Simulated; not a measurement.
## Dielectric response of AgBr (001) films

Aim: the electronic and static ε of rocksalt AgBr (001) from films of several thicknesses in a field.

Program: an electronic-structure code. Level of theory: plane-wave DFT, PBEsol, built-in PAW. Results are calculated unless marked as measured.

## Step 1: Starting point

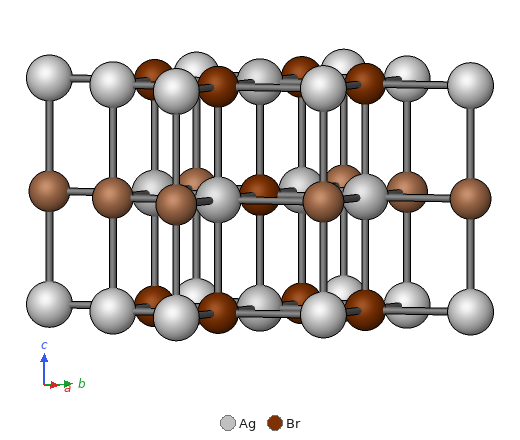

The starting structure, seen from the side, with the c axis up (silver light grey, bromine brown). Some periodic images of atoms are drawn too.

The cell holds 6 atoms: 3 Ag and 3 Br. Its edges and angles: a = 4.080 Å, b = 4.080 Å, c = 23.770 Å, α = 90.0°, β = 90.0°, γ = 90.0°. It derives from AgBr (rocksalt AgBr). Vacuum lies along c.

## Step 2: Relaxation, 6 atoms, units 3

The structure is relaxed first, because levels and dipoles at a surface follow the positions of the outer atoms.

File input.yaml:

```yaml
crystal:
  lattice:
    - [4.08000613, 0.0, 0.0]
    - [0.0, 4.08000613, 0.0]
    - [0.0, 0.0, 23.77]
  atoms:
    - { symbol: Ag, position: [0.5, 0.5, 0.3786285233] }
    - { symbol: Br, position: [0.0, 0.0, 0.3786285233] }
    - { symbol: Ag, position: [0.0, 0.0, 0.5] }
    - { symbol: Br, position: [0.5, 0.5, 0.5] }
    - { symbol: Ag, position: [0.5, 0.5, 0.6213714767] }
    - { symbol: Br, position: [0.0, 0.0, 0.6213714767] }
kpoints:
  mp_grid: { grid: [6, 6, 1] }
hamiltonian:
  xc: pbesol
scf:
  occupations: { method: fixed }
  convergence: { dr2_threshold: 1.0e-09 }
efield:
  axis: 3
  dipole_correction: true
  ramp_position: 0.97
  ramp_width: 0.06
relax:
  f_tol: 0.003
  max_steps: 100
output:
  write_potential: true
  write_density: true
  volumetric_format: npy
```

Run with:

```sh
dft run input.yaml --threads 4 --pin off --max-ram 8192MiB --backend cpu --events-out ev --progress --plain --runs-dir out
```

Numbers of over 12 decimals in the logs are rounded to 6 here.

The program printed:

```text
Engine: dft, aarch64-unknown-linux-gnu
Pseudopotentials: kind: paw
Pseudopotential: Ag, paw, valence charge 19, recommended cutoff 420 eV (normal), Ag.paw
Pseudopotential: Br, paw, valence charge 7, recommended cutoff 420 eV (normal), Br.paw
Functional definition: PBEsol
  exchange = pbesol_x
  correlation = pbesol_c
Crystal: 6 atoms, lattice volume = 395.686 Å³
Basis set: ecut = 420 eV, 7751 PW (Γ), exchange–correlation on 60×60×320 points (8 copies of the dense FFT grid, shifted against one another)
Bands: 47, of which v1, the nominal top of the filled ones, is band 39 counted from 1 (38 counted from 0)
Symmetry: 8 space group operations
k-points: 10 of 36
Non-local potential: Ag, projectors of the file, l = 0: 3, l = 1: 2, l = 2: 2, l = 3: 1
Non-local potential: Br, projectors of the file, l = 0: 2, l = 1: 2, l = 2: 2
PAW form: soft (Blöchl's): semilocal exchange-correlation on the pseudo side does not see the compensation charge
PAW frozen core: Ag, regenerated for the run's functional, and the local potential with it (the file was generated under x = pbe(κ = 0.804, μ = 0.219515), c = pbe(β = 0.066725))
PAW frozen core: Br, regenerated for the run's functional, and the local potential with it (the file was generated under x = pbe(κ = 0.804, μ = 0.219515), c = pbe(β = 0.066725))
PAW one-centre angular grid: Ag, 590 points (default); XC on 64 Gauss nodes
PAW one-centre angular grid: Br, 110 points (default); XC on 64 Gauss nodes
Initial density: superposition of atomic densities (neutral atoms: chi_scale 0, normalization atom), corrected by the library's trained network
Initial wavefunctions: pseudopotential atomic-orbital guess
Functional: x = pbesol(κ = 0.804, μ = 0.123457), c = pbesol(β = 0.046)
SCF iter   1: F=—  HF=-30777.216808 eV  |F-HF|=—  |Δ(HF+E_count)|=         —  Δρ=2.96e-3  dr2=3.41e-2  ethr=1.77e-3  p=0.000 e·Å  D=2.98e-14 V/Å  ΔV_dip=-0.00 eV  dr2_dipole=4.04e-11  V_vac-E_F(+/−)=5.15/5.15 eV  ⟨swp⟩=5.8  Hψ=1667  notcnv=0  defer=56
efield: sawtooth ramp at fractional position 0.9700 (set: `efield.ramp_position`, or a place that a band, a saddle search or an elastic batch's reference lends), width 0.0600; the density the first Hamiltonian is built on has a dipole p = 0.000 e·Å; the dipole correction subtracts the counter field D = 2.98e-14 V/Å, which shifts the + side's vacuum level by -0.00 eV against the − side's; the planar-averaged density in the ramp window peaks in size at 8.0e-6 e/Å³
preconditioner: auto → Resta (q_TF=auto, 2.081 Å⁻¹)  ε∞=3.4  [insulator: Δε(μ)=0.555 eV  Ē_g=8.902 eV  n_scr=58 (ndim 8)  ℏωp=13.7 eV  f_vac=0.605  ε∞_Penn≈3.4  vacuum switching on, ρ_ref=5.7e-3 e/Å³]
SCF iter   2: F=—  HF=-30777.212206 eV  |F-HF|=—  |Δ(HF+E_count)|=   4.60e-3  Δρ=9.80e-4  dr2=4.56e-3  ethr=4.37e-5  p=-0.000 e·Å  D=-2.15e-6 V/Å  ΔV_dip=0.00 eV  dr2_dipole=4.64e-12  V_vac-E_F(+/−)=5.19/5.19 eV  ⟨swp⟩=3.2  Hψ=1113  notcnv=0  defer=60
density mixer auto → msr1: gapped (density of states about μ 0.16 of a free-electron gas's, 58 screened modes)
SCF iter   3: F=—  HF=-30777.211550 eV  |F-HF|=—  |Δ(HF+E_count)|=   6.56e-4  Δρ=4.07e-4  dr2=5.90e-4  ethr=5.84e-6  p=-0.000 e·Å  D=-1.76e-6 V/Å  ΔV_dip=0.00 eV  dr2_dipole=1.11e-10  V_vac-E_F(+/−)=5.16/5.16 eV  ⟨swp⟩=2.3  Hψ=740  notcnv=0  defer=60
SCF iter   4: F=—  HF=-30777.211614 eV  |F-HF|=—  |Δ(HF+E_count)|=   6.39e-5  Δρ=1.15e-4  dr2=4.03e-5  ethr=7.56e-7  p=0.000 e·Å  D=8.15e-7 V/Å  ΔV_dip=-0.00 eV  dr2_dipole=2.68e-11  V_vac-E_F(+/−)=5.15/5.15 eV  ⟨swp⟩=2.0  Hψ=683  notcnv=0  defer=60
SCF iter   5: F=—  HF=-30777.211630 eV  |F-HF|=—  |Δ(HF+E_count)|=   1.60e-5  Δρ=2.09e-5  dr2=2.33e-6  ethr=5.16e-8  p=-0.000 e·Å  D=-1.37e-6 V/Å  ΔV_dip=0.00 eV  dr2_dipole=8.50e-11  V_vac-E_F(+/−)=5.14/5.14 eV  ⟨swp⟩=2.0  Hψ=688  notcnv=0  defer=55
SCF iter   6: F=—  HF=-30777.211834 eV  |F-HF|=—  |Δ(HF+E_count)|=   2.04e-4  Δρ=8.36e-6  dr2=3.21e-7  ethr=2.99e-9  p=0.000 e·Å  D=1.73e-6 V/Å  ΔV_dip=-0.00 eV  dr2_dipole=1.68e-10  V_vac-E_F(+/−)=5.14/5.14 eV  ⟨swp⟩=2.0  Hψ=734  notcnv=0  defer=51
SCF iter   7: F=—  HF=-30777.211834 eV  |F-HF|=—  |Δ(HF+E_count)|=   5.13e-8  Δρ=2.30e-6  dr2=2.68e-8  ethr=4.11e-10  p=-0.000 e·Å  D=-1.13e-6 V/Å  ΔV_dip=0.00 eV  dr2_dipole=8.22e-11  V_vac-E_F(+/−)=5.14/5.14 eV  ⟨swp⟩=2.0  Hψ=695  notcnv=0  defer=51
SCF iter   8: F=—  HF=-30777.211834 eV  |F-HF|=—  |Δ(HF+E_count)|=   3.06e-9  Δρ=1.08e-6  dr2=4.72e-9  ethr=3.44e-11  p=0.000 e·Å  D=8.55e-7 V/Å  ΔV_dip=-0.00 eV  dr2_dipole=5.36e-11  V_vac-E_F(+/−)=5.14/5.14 eV  ⟨swp⟩=2.0  Hψ=819  notcnv=0  defer=51
SCF iter   9: F=-30777.211834 eV  HF=-30777.211834 eV  |F-HF|=4.73e-11  |Δ(HF+E_count)|=  1.46e-11  Δρ=3.07e-7  dr2=5.35e-10  ethr=1.28e-12  p=-0.000 e·Å  D=-1.89e-7 V/Å  ΔV_dip=0.00 eV  dr2_dipole=2.46e-12  V_vac-E_F(+/−)=5.14/5.14 eV  ⟨swp⟩=8.2  Hψ=2846  notcnv=0
SCF 1 converged in 9 iterations: F = -30777.211834 eV  dr2 = 5.35e-10
  greatest PAW one-centre occupation: 1.001 electrons in one spin orbital (limit 2), on the Ag atom at site 2 (counted from 0), in its partial waves of l = 0
relax step   1: F+E_penalty+E_count = -30777.21183370 eV  Δ(F+E_penalty+E_count) = +0.000e0 eV  max|allowed force component| = 3.127e-1 eV/Å  Δτ_max = 0.0000 Å  (9 SCF iters, accepted)
Initial density: handed on by an earlier stage of this run
Initial wavefunctions: those handed on with the density
iter 1 solved again at ethr=2.79e-5 eV; its pass at ethr=3.10e-3 eV (dr2=2.17e-2 eV) is discarded
SCF iter   1: F=—  HF=-30777.269541 eV  |F-HF|=—  |Δ(HF+E_count)|=         —  Δρ=1.41e-3  dr2=2.13e-2  ethr=2.79e-5  p=-0.000 e·Å  D=-1.89e-7 V/Å  ΔV_dip=0.00 eV  dr2_dipole=6.89e-12  V_vac-E_F(+/−)=5.17/5.17 eV  ⟨swp⟩=2.1  Hψ=1916  notcnv=0  defer=56
efield: sawtooth ramp at fractional position 0.9700 (set: `efield.ramp_position`, or a place that a band, a saddle search or an elastic batch's reference lends), width 0.0600; the density the first Hamiltonian is built on has a dipole p = -0.000 e·Å; the dipole correction subtracts the counter field D = -1.89e-7 V/Å, which shifts the + side's vacuum level by +0.00 eV against the − side's; the planar-averaged density in the ramp window peaks in size at 5.0e-7 e/Å³
preconditioner: auto → Resta (q_TF=auto, 2.081 Å⁻¹)  ε∞=3.3  [insulator: Δε(μ)=0.705 eV  Ē_g=9.018 eV  n_scr=58 (ndim 8)  ℏωp=13.7 eV  f_vac=0.613  ε∞_Penn≈3.3  vacuum switching on, ρ_ref=5.9e-3 e/Å³]
[...]
SCF iter   4: F=—  HF=-30777.266591 eV  |F-HF|=—  |Δ(HF+E_count)|=   2.18e-4  Δρ=9.31e-6  dr2=2.70e-7  ethr=8.47e-9  p=-0.000 e·Å  D=-3.84e-8 V/Å  ΔV_dip=0.00 eV  dr2_dipole=6.36e-15  V_vac-E_F(+/−)=5.40/5.40 eV  ⟨swp⟩=2.0  Hψ=710  notcnv=0  defer=53  κ⁻¹=2.0e-3(r=3)
SCF iter   5: F=—  HF=-30777.266592 eV  |F-HF|=—  |Δ(HF+E_count)|=   1.66e-7  Δρ=4.68e-6  dr2=5.71e-8  ethr=3.46e-10  p=-0.000 e·Å  D=-2.68e-8 V/Å  ΔV_dip=0.00 eV  dr2_dipole=2.07e-14  V_vac-E_F(+/−)=5.40/5.40 eV  ⟨swp⟩=2.0  Hψ=646  notcnv=0  defer=53  κ⁻¹=2.3e-4(r=4)
SCF iter   6: F=—  HF=-30777.266592 eV  |F-HF|=—  |Δ(HF+E_count)|=   6.23e-8  Δρ=8.20e-7  dr2=1.47e-9  ethr=7.32e-11  p=0.000 e·Å  D=1.14e-8 V/Å  ΔV_dip=-0.00 eV  dr2_dipole=3.34e-15  V_vac-E_F(+/−)=5.40/5.40 eV  ⟨swp⟩=2.0  Hψ=702  notcnv=0  defer=53  κ⁻¹=4.8e-6(r=5)
SCF iter   7: F=-30777.266592 eV  HF=-30777.266592 eV  |F-HF|=2.76e-10  |Δ(HF+E_count)|=   2.62e-9  Δρ=3.17e-7  dr2=2.80e-10  ethr=1.28e-12  p=-0.000 e·Å  D=-8.95e-10 V/Å  ΔV_dip=0.00 eV  dr2_dipole=4.66e-17  V_vac-E_F(+/−)=5.40/5.40 eV  ⟨swp⟩=8.0  Hψ=2701  notcnv=0
SCF 3 converged in 7 iterations: F = -30777.266592 eV  dr2 = 2.80e-10
relax step   3: F+E_penalty+E_count = -30777.26659167 eV  Δ(F+E_penalty+E_count) = -7.735e-4 eV  max|allowed force component| = 6.999e-3 eV/Å  Δτ_max = 0.0223 Å  (7 SCF iters, accepted)
SCF iter   1: F=—  HF=-30777.266461 eV  |F-HF|=—  |Δ(HF+E_count)|=         —  Δρ=6.52e-5  dr2=2.08e-5  ethr=2.89e-7  p=-0.000 e·Å  D=-8.95e-10 V/Å  ΔV_dip=0.00 eV  dr2_dipole=1.17e-14  V_vac-E_F(+/−)=5.40/5.40 eV  ⟨swp⟩=4.0  Hψ=1183  notcnv=0  defer=60
efield: sawtooth ramp at fractional position 0.9700 (set: `efield.ramp_position`, or a place that a band, a saddle search or an elastic batch's reference lends), width 0.0600; the density the first Hamiltonian is built on has a dipole p = -0.000 e·Å; the dipole correction subtracts the counter field D = -8.95e-10 V/Å, which shifts the + side's vacuum level by +0.00 eV against the − side's; the planar-averaged density in the ramp window peaks in size at 5.2e-7 e/Å³
preconditioner: auto → Resta (q_TF=auto, 2.081 Å⁻¹)  ε∞=3.3  [insulator: Δε(μ)=0.823 eV  Ē_g=9.045 eV  n_scr=58 (ndim 8)  ℏωp=13.7 eV  f_vac=0.613  ε∞_Penn≈3.3  vacuum switching on, ρ_ref=5.9e-3 e/Å³]
SCF iter   2: F=—  HF=-30777.266445 eV  |F-HF|=—  |Δ(HF+E_count)|=   1.57e-5  Δρ=3.18e-5  dr2=3.39e-6  ethr=2.67e-8  p=0.000 e·Å  D=1.53e-8 V/Å  ΔV_dip=-0.00 eV  dr2_dipole=3.37e-14  V_vac-E_F(+/−)=5.40/5.40 eV  ⟨swp⟩=1.6  Hψ=610  notcnv=0  defer=60  κ⁻¹=1.0e0(r=1)
density mixer auto → broyden: gapped, where msr1 would fit the directions that read negative (density of states about μ 0.16 of a free-electron gas's, 58 screened modes)
SCF iter   3: F=—  HF=-30777.266646 eV  |F-HF|=—  |Δ(HF+E_count)|=   2.01e-4  Δρ=8.94e-6  dr2=2.47e-7  ethr=4.35e-9  p=-0.000 e·Å  D=-2.50e-8 V/Å  ΔV_dip=0.00 eV  dr2_dipole=6.84e-15  V_vac-E_F(+/−)=5.40/5.40 eV  ⟨swp⟩=2.1  Hψ=652  notcnv=0  defer=43  κ⁻¹=3.3e-2(r=2)
SCF iter   4: F=—  HF=-30777.266646 eV  |F-HF|=—  |Δ(HF+E_count)|=   2.03e-8  Δρ=1.89e-6  dr2=1.31e-8  ethr=3.17e-10  p=-0.000 e·Å  D=-8.75e-9 V/Å  ΔV_dip=0.00 eV  dr2_dipole=3.77e-14  V_vac-E_F(+/−)=5.40/5.40 eV  ⟨swp⟩=2.1  Hψ=703  notcnv=0  defer=43  κ⁻¹=1.8e-3(r=3)
SCF iter   5: F=—  HF=-30777.266646 eV  |F-HF|=—  |Δ(HF+E_count)|=   7.00e-9  Δρ=8.94e-7  dr2=2.36e-9  ethr=1.68e-11  p=-0.000 e·Å  D=-4.40e-8 V/Å  ΔV_dip=0.00 eV  dr2_dipole=1.03e-13  V_vac-E_F(+/−)=5.40/5.40 eV  ⟨swp⟩=2.0  Hψ=675  notcnv=0  defer=43  κ⁻¹=2.3e-4(r=4)
SCF iter   6: F=-30777.266646 eV  HF=-30777.266646 eV  |F-HF|=2.36e-10  |Δ(HF+E_count)|=   2.26e-9  Δρ=1.61e-7  dr2=6.24e-11  ethr=1.28e-12  p=0.000 e·Å  D=2.91e-8 V/Å  ΔV_dip=-0.00 eV  dr2_dipole=3.73e-14  V_vac-E_F(+/−)=5.40/5.40 eV  ⟨swp⟩=8.1  Hψ=2770  notcnv=0
SCF 4 converged in 6 iterations: F = -30777.266646 eV  dr2 = 6.24e-11
relax step   4: F+E_penalty+E_count = -30777.26664611 eV  Δ(F+E_penalty+E_count) = -5.444e-5 eV  max|allowed force component| = 1.088e-4 eV/Å  Δτ_max = 0.0045 Å  (6 SCF iters, accepted)
NSCF: frozen V_eff on 10 k-points
the band table was solved once a step of the walk had ended and its energy, with any forces and stress, was formed, with the checks that follow a solve (2728 applications of the Hamiltonian). They found nothing against the state; the energy, forces and stress were not computed again (output.eigenvalues in the input reference)
WARN: The output density's exchange-correlation potential varies sharply where the density is thin. Do not read a vacuum level from v_tot or v_xc, or from such a field of the output density. On a cell that repeats whose density bears no net charge and no dipole along the vacuum's axis use v_es (v_loc + v_h of the components); under efield.dipole_correction with no amplitude use v_es + v_field, which holds any externa [...]
SCF converged after 6 iterations
Stability not checked: this state was not tested for a lower state beside it, because the mixer in use, unlike msr1, does not test its closes by its own steps (another_mixer; see scf.mixing.algorithm and scf.lower_state_search)
Free energy (F): -30777.266646 eV
Harris-Foulkes:  -30777.266646 eV  (|F-HF|=2.36e-10)
Internal energy: -30777.266646 eV  (E = F + TS)
E sigma→0 (E₀):  -30777.266646 eV
Fermi energy:    -0.584519 eV
Dipole field:    D = -0.000000 V/Å  (p = -0.000000 e·Å, saw-weighted, corrected)
Work function:   Φ+ = 5.3980 eV   Φ− = 5.3980 eV
Levels:          The Fermi level and band energies are counted from a zero that moves with the ramp; work functions are not
--- Per-component energies (eV) ---
  E_band       = -1764.282764
  E_kinetic    = 1981.481617
  E_local      = -68153.496283  (includes V_loc(G=0)·N_el)
  E_nonlocal   = 470.265730
  E_hartree    = 33112.968154
  E_xc         = -1327.374725
  E_vxc        = -1003.759639  (∫ρ·V_xc dr)
  E_paw        = -18122.928296  (= ΣΔE_a)
  E_vpaw       = -1284.711248  (= ΣTr[D̂ρ^β])
  E_aug_tail   = 0.000876  (compensation charges beyond the density's cutoff)
  E_efield     = 0.000000  (sawtooth field / dipole correction)
  E_vefield    = 0.000000  (∫n·V_field dr)
  E_ewald      = 21260.571254
  E_core_change = 1.245028  (= ΣΔE_core)
  E_smearing   = -0.000000  (= −TS)
  E_closure    = -0.000000  (closes the sum)
  Σ components = -30777.266646   (vs F -30777.266646, Δ=0.00e0)
--- Forces (eV/Å), atoms counted from 1 ---
  atom   1  Ag    -0.00000000     0.00000000     0.00010858
  atom   2  Br     0.00000000     0.00000000     0.00006119
  atom   3  Ag    -0.00000000     0.00000000    -0.00000024
  atom   4  Br     0.00000000     0.00000000     0.00000039
  atom   5  Ag     0.00000000     0.00000000    -0.00010878
  atom   6  Br     0.00000000     0.00000000    -0.00006110
  max |Σ_I F_I| component: 3.41e-8 eV/Å
--- Band table (eV; the first three rows and the last of 10) ---
  k-point 0: bands = [... 35 lower, -2.2679, -2.2679, -2.1404, -2.0401, 0.2383, 1.3614, 1.7405, 4.3799, ... 4 higher]
  k-point 1: bands = [... 35 lower, -1.8904, -1.7189, -1.5756, -1.5041, 1.1254, 1.8324, 2.2611, 4.4617, ... 4 higher]
  k-point 2: bands = [... 35 lower, -1.1841, -1.1396, -1.0145, -0.8957, 2.6850, 2.8000, 3.2319, 4.3804, ... 4 higher]
  k-point 9: bands = [... 35 lower, -2.7182, -2.7182, -2.2913, -2.0136, 0.9557, 1.9154, 2.1524, 6.3148, ... 4 higher]
--- Relaxed structure (4 steps of the walk, 4 accepted, 0 SCFs on fresh bases) ---
  F+E_penalty+E_count = -30777.26664611 eV   max|allowed force component| = 1.088e-4 eV/Å
  atoms:
    - { symbol: Ag, position: [0.5, 0.5, 0.385498] }
    - { symbol: Br, position: [0, 0.0, 0.380086] }
    - { symbol: Ag, position: [0, 0.0, 0.500000] }
    - { symbol: Br, position: [0.5, 0.5, 0.500000] }
    - { symbol: Ag, position: [0.5, 0.5, 0.614502] }
    - { symbol: Br, position: [0, 0.0, 0.619914] }
```

Wall time 15 s (4 threads of Arm Neoverse V1, shared host); peak memory 0.76 GiB.

The steps of the relaxation:

| step | energy less that of the first step (eV) | largest force component (eV/Å) |
| --- | --- | --- |
| 1 | 0.0000 | 0.3127 |
| 2 | -0.0540 | 0.0277 |
| 3 | -0.0548 | 0.0070 |
| 4 | -0.0548 | 0.0001 |

Forces are held to the 8 operations that the run works with; a distortion that breaks them can't arise in this run.

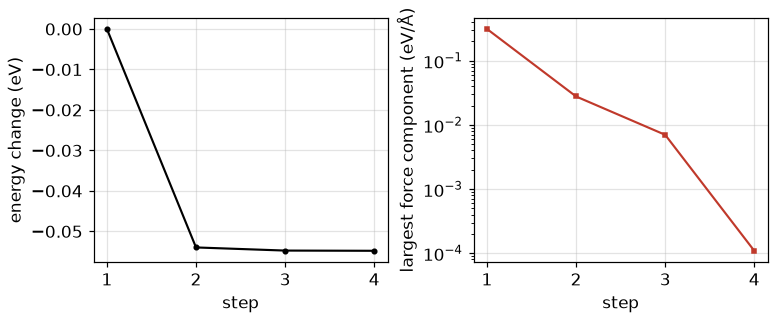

Energy and largest force along the relaxation.

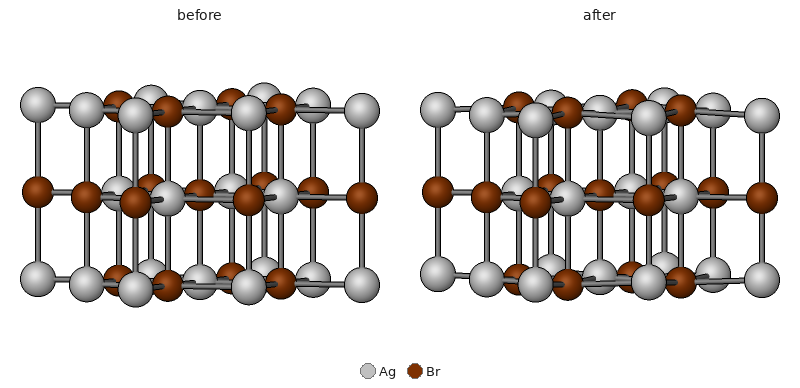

Before and after, at one scale.

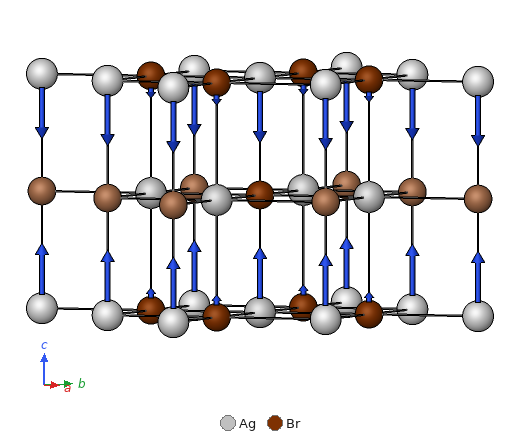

Displacements in the relaxation, exaggerated; the longest in the cell stands for 0.16 Å. Some periodic images of atoms are drawn too.

The atoms that moved most (Å):

| atom | dx | dy | dz | length |
| --- | --- | --- | --- | --- |
| Ag5 | 0.000 | 0.000 | -0.163 | 0.163 |
| Ag1 | 0.000 | 0.000 | 0.163 | 0.163 |
| Br2 | 0.000 | 0.000 | 0.035 | 0.035 |
| Br6 | 0.000 | 0.000 | -0.035 | 0.035 |

The relaxed structure:

```xyz
6
Lattice="4.0800 0.0000 0.0000 0.0000 4.0800 0.0000 0.0000 0.0000 23.7700" Properties=species:S:1:pos:R:3
Ag    2.0400    2.0400    9.1633
Br    0.0000    0.0000    9.0346
Ag    0.0000    0.0000   11.8850
Br    2.0400    2.0400   11.8850
Ag    2.0400    2.0400   14.6067
Br    0.0000    0.0000   14.7354
```

This step gave:

| Property | Result |
| --- | --- |
| gap on the k-mesh | 0.8229 eV |
| dipole along the normal | -3.40e-7 e·Å |
| ionisation energy, upper face | 5.398 eV |
| electron affinity, upper face | 4.575 eV |

Running mean over 2.885 Å of the planar mean; the ramp of the sawtooth is left out. Table of electron's electrostatic potential energy less the highest filled level by z:

| z (Å) | electron's electrostatic potential energy less the highest filled level (eV) |
| --- | --- |
| 4 | 5.40 |
| 6 | 5.35 |
| 8 | -0.762 |
| 10 | -3.17 |
| 12 | -2.86 |
| 14 | -3.03 |
| 16 | 0.500 |
| 18 | 5.38 |
| 20 | 5.40 |

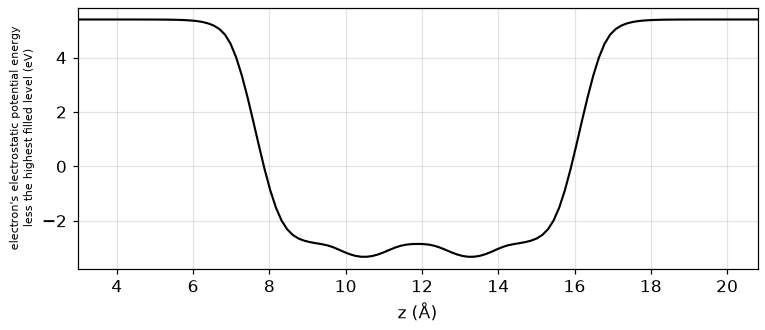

Electron's electrostatic potential energy less the highest filled level against z.

The relaxation took 4 steps and lowered the energy by 0.055 eV; the largest force on the free atoms ends at 1.1e-4 eV/Å.

The gap is 0.82 eV, with the valence edge 5.40 eV and the conduction edge 4.58 eV under the upper vacuum level.

(Part 1 of 5 ends here.)

[Logs are printed without paths, hosts, clocks, repeated set-up lines and the standing remarks that a program may print on its own settings, such as how far it seeks lower states.]

[Hosts, paths, dates, database ids (printed as entryN), source tags and the programs' standing remarks are cut or masked in the printed files.]

[Maps of the electrostatic potential energy from the program leave out the sawtooth potential of an applied field or a dipole correction, so their vacuum need not be flat; planar profiles and work functions include it.]
